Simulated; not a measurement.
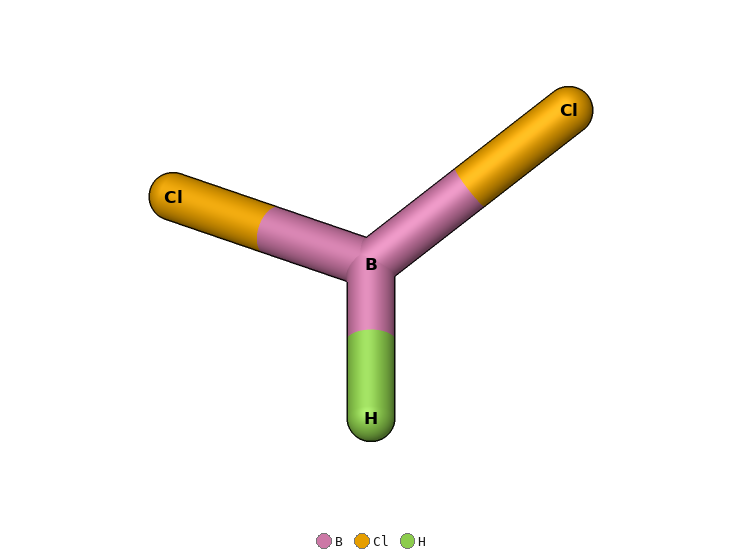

Computed geometry: PBE0-D4/def2-TZVP optimisation. Level of theory: RKS PBE0-D4/def2-TZVPP.

What does the calculation give?

The species is BCl2H.
- HOMO energy (Kohn–Sham orbital): −9.25 eV
- LUMO energy (Kohn–Sham orbital): −1.73 eV
- HOMO–LUMO gap: 7.52 eV

The PBE0-D4/def2-TZVPP run behind this (4 atoms in its input) took 1.3 s on 4 threads of Intel Xeon at 2.5 GHz. The host was shared, and the program was a development build.
